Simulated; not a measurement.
**Single-point calculation, with input and output: Sn3O**

- system: Sn3O (Im-3m, 4 atoms in the cell)
- method: DFT, PBE, plane waves, PAW, no spin polarisation

The structure was made by a generator, so it may or may not be a known phase. Figures and captions count atoms from 1; the log counts them from 0 in places.

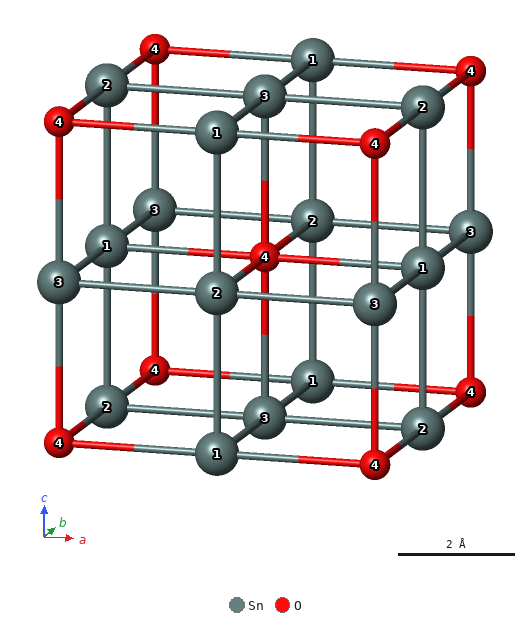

Fig. 1: The structure (ball-and-stick view of the cell 2 times as large as that of the calculation, set on its symmetry axes, seen slightly off an axis; atoms are numbered from 1 in the order of the input).

The input
```yaml
crystal:
  lattice:
    - [-2.8547384165, 2.8547384165, 2.8547384165]
    - [2.8547384165, -2.8547384165, 2.8547384165]
    - [2.8547384165, 2.8547384165, -2.8547384165]
  atoms:
    - { symbol: Sn, position: [0.0, 0.5, 0.5] }
    - { symbol: Sn, position: [0.5, 0.0, 0.5] }
    - { symbol: Sn, position: [0.5, 0.5, 0.0] }
    - { symbol: O, position: [0.0, 0.0, 0.0] }
basis:
  ecutwfc: 420
kpoints:
  mp_grid: { grid: [10, 10, 10] }
hamiltonian:
  xc: pbe
scf:
  occupations: { method: gaussian, width: 0.1 }
output:
  forces: true
  eigenvalues: true
  stress: true
```

Run on 1 thread of Arm Neoverse V2, 24 GiB of memory available, shared host.

Command:
```bash
dft run input.yaml --threads 1 --pin off --max-ram 2048MiB --backend cpu --events-out ev --progress --plain --runs-dir out
```

The program's output
```
Engine: dft, aarch64-unknown-linux-gnu
Pseudopotentials: kind: paw
Pseudopotential: Sn, paw, valence charge 14, recommended cutoff 420 eV (normal), Sn.paw
Pseudopotential: O, paw, valence charge 6, recommended cutoff 420 eV (normal), O.paw
Functional definition: PBE
  parameter kappa = 0.804
  parameter beta = 0.06672455060314922
  exchange = pbe_x(kappa = kappa, mu = beta*pi^2/3)
  correlation = pbe_c(beta = beta)
Crystal: 4 atoms, lattice volume = 93.059 Å³
Basis set: ecut = 420 eV, 1865 PW (Γ), exchange–correlation on 72×72×72 points (8 copies of the dense FFT grid, shifted against one another)
Bands: 29, of which v1, the nominal top of the filled ones, is band 24 counted from 1 (23 counted from 0)
Symmetry: 48 space group operations
Space group: Im-3m (ITA 229), of the structure as read, at distance tolerance 4.5e-5 Å
k-points: 47 of 1000
Non-local potential: Sn, projectors of the file, l = 0: 2, l = 1: 2, l = 2: 2, l = 3: 2
Non-local potential: O, projectors of the file, l = 0: 2, l = 1: 2, l = 2: 1
PAW form: soft (Blöchl's): semilocal exchange-correlation on the pseudo side does not see the compensation charge
PAW one-centre angular grid: Sn, 590 points (default); XC on 64 Gauss nodes
PAW one-centre angular grid: O, 110 points (default); XC on 64 Gauss nodes
Initial density: superposition of atomic densities (neutral atoms: chi_scale 0, normalization atom), corrected by the library's trained network
Initial wavefunctions: pseudopotential atomic-orbital guess
Functional: x = pbe(κ = 0.804, μ = 0.2195149727645171), c = pbe(β = 0.06672455060314922)
SCF iter   1: F=—  HF=-18637.654814 eV  |F-HF|=—  |Δ(HF+E_count)|=         —  Δρ=9.14e-3  dr2=1.11e-1  ethr=1.77e-3  ⟨swp⟩=6.4  Hψ=6188  notcnv=0
preconditioner: auto → Kerker (q_TF=auto, 2.443 Å⁻¹)  [metal: Δε(μ)=0.017 eV  Ē_g=18.280 eV  σ=0.100 eV  W_gap=0.10  n_scr=18 (ndim 8)  ℏωp=26.7 eV  f_vac=0.000  D(μ)=2.44/eV (n_scr^D=12)]
SCF iter   2: F=—  HF=-18637.644751 eV  |F-HF|=—  |Δ(HF+E_count)|=   1.01e-2  Δρ=4.39e-3  dr2=3.21e-2  ethr=2.31e-4  ⟨swp⟩=1.0  Hψ=1740  notcnv=0
SCF iter   3: F=—  HF=-18637.640333 eV  |F-HF|=—  |Δ(HF+E_count)|=   4.42e-3  Δρ=6.65e-4  dr2=1.12e-3  ethr=6.68e-5  ⟨swp⟩=1.6  Hψ=1395  notcnv=0
SCF iter   4: F=—  HF=-18637.640007 eV  |F-HF|=—  |Δ(HF+E_count)|=   3.26e-4  Δρ=2.74e-4  dr2=4.64e-5  ethr=2.34e-6  ⟨swp⟩=2.4  Hψ=2057  notcnv=0
SCF iter   5: F=—  HF=-18637.639987 eV  |F-HF|=—  |Δ(HF+E_count)|=   2.05e-5  Δρ=9.63e-5  dr2=8.23e-6  ethr=9.66e-8  ⟨swp⟩=2.0  Hψ=2286  notcnv=0
SCF iter   6: F=—  HF=-18637.639990 eV  |F-HF|=—  |Δ(HF+E_count)|=   2.98e-6  Δρ=2.31e-5  dr2=3.41e-7  ethr=1.72e-8  ⟨swp⟩=2.0  Hψ=1769  notcnv=0
SCF iter   7: F=-18637.639990 eV  HF=-18637.639990 eV  |F-HF|=1.00e-8  |Δ(HF+E_count)|=   1.04e-7  Δρ=3.09e-6  dr2=6.78e-9  ethr=2.08e-10  ⟨swp⟩=7.9  Hψ=6380  notcnv=0
SCF 1 converged in 7 iterations: F = -18637.639990 eV  dr2 = 6.78e-9
  greatest PAW one-centre occupation: 0.992 electrons in one spin orbital (limit 2), on the Sn atom at site 2 (counted from 0), in its partial waves of l = 2
SCF converged after 7 iterations
Free energy (F): -18637.639990 eV
Harris-Foulkes:  -18637.639990 eV  (|F-HF|=1.00e-8)
Internal energy: -18637.627666 eV  (E = F + TS)
E sigma→0 (E₀):  -18637.633828 eV
Entropy (-TS):   -0.012324 eV (-3.081 meV/atom)
Fermi energy:    9.676746 eV
--- Per-component energies (eV) ---
  E_band       = -287.352663
  E_kinetic    = 728.924538
  E_local      = -2974.787921  (includes V_loc(G=0)·N_el)
  E_nonlocal   = -48.843062
  E_hartree    = 1743.702253
  E_xc         = -1220.073770
  E_vxc        = -380.329440  (∫ρ·V_xc dr)
  E_paw        = -12565.576253  (= ΣΔE_a)
  E_vpaw       = -1099.722935  (= ΣTr[D̂ρ^β])
  E_aug_tail   = 0.002240  (compensation charges beyond the density's cutoff)
  E_ewald      = -4300.975691
  E_smearing   = -0.012324  (= −TS)
  E_closure    = 0.000000  (closes the sum)
  Σ components = -18637.639990   (vs F -18637.639990, Δ=0.00e0)
--- Forces (eV/Å), atoms counted from 1 ---
  atom   1  Sn     0.00000000    -0.00000000     0.00000000
  atom   2  Sn     0.00000000     0.00000000    -0.00000000
  atom   3  Sn     0.00000000    -0.00000000     0.00000000
  atom   4  O     -0.00000000     0.00000000     0.00000000
  max |Σ_I F_I| component: 4.42e-29 eV/Å
--- Stress (GPa, compression-positive) ---
       -0.193770      -0.000000      -0.000000
        0.000000      -0.193770      -0.000000
       -0.000000      -0.000000      -0.193770
  P = ⅓ Tr σ = -0.1938 GPa (-1.938 kbar)
--- Band table (eV; the first three rows and the last of 47) ---
  k-point 0: bands = ["-12.4093", "-12.4093", "-12.2217", "-12.2000", "-12.2000", "-12.2000", "-12.0097", "-12.0097", "-12.0097", "-11.8697", "-11.8697", "-11.8697", "-11.8547", "-11.8547", "-11.5827", "-6.9720", "-0.7885", "6.0129", "6.0129", "6.7288", "6.7288", "6.7288", "7.0851", "7.0851", "7.0851", "12.6959", "12.6959", "12.6959", "13.4089"]
  k-point 1: bands = ["-12.4038", "-12.3925", "-12.2156", "-12.1954", "-12.1947", "-12.1914", "-12.0115", "-12.0113", "-12.0112", "-11.8768", "-11.8732", "-11.8729", "-11.8645", "-11.8586", "-11.5994", "-6.9665", "-0.7353", "5.1746", "5.5542", "6.7004", "6.8173", "6.8834", "7.0168", "7.6207", "7.8950", "12.2258", "12.4542", "12.6131", "13.6442"]
  k-point 2: bands = ["-12.3898", "-12.3436", "-12.1962", "-12.1825", "-12.1799", "-12.1667", "-12.0161", "-12.0161", "-12.0158", "-11.8976", "-11.8927", "-11.8826", "-11.8813", "-11.8725", "-11.6444", "-6.9522", "-0.5718", "4.0187", "4.9711", "6.6271", "6.8504", "7.0436", "7.1089", "8.6309", "9.0142", "11.4580", "12.1771", "12.3962", "14.3098"]
  k-point 46: bands = ["-12.4678", "-12.2660", "-12.2660", "-12.1738", "-12.1738", "-12.1738", "-12.0325", "-12.0325", "-12.0325", "-11.9580", "-11.8652", "-11.8652", "-11.8652", "-11.7041", "-11.7041", "-6.8589", "1.5826", "1.5826", "4.6763", "4.6763", "4.6763", "7.5883", "8.1995", "8.1995", "8.1995", "13.8224", "13.8224", "13.8224", "17.0186"]
```

Key numbers

- outcome: converged
- space group (tolerance 0.01 Å): Im-3m (229)
- electrons treated: 48
- free energy: −18637.6400 eV
- Fermi energy: 9.677 eV
- gap on the k-point mesh: none (metallic)
- pressure: −0.19 GPa
- largest force (length of the vector): under 0.001 eV/Å
- wall time: 5.7 s
- peak memory: 0.39 GiB

Settings chosen away from the usual ones: kpoints.mp_grid.grid set to [10, 10, 10] (from [12, 12, 12]). These settings are looser than, or depart from, a standard set-up, so the numbers are not reference values for this system.
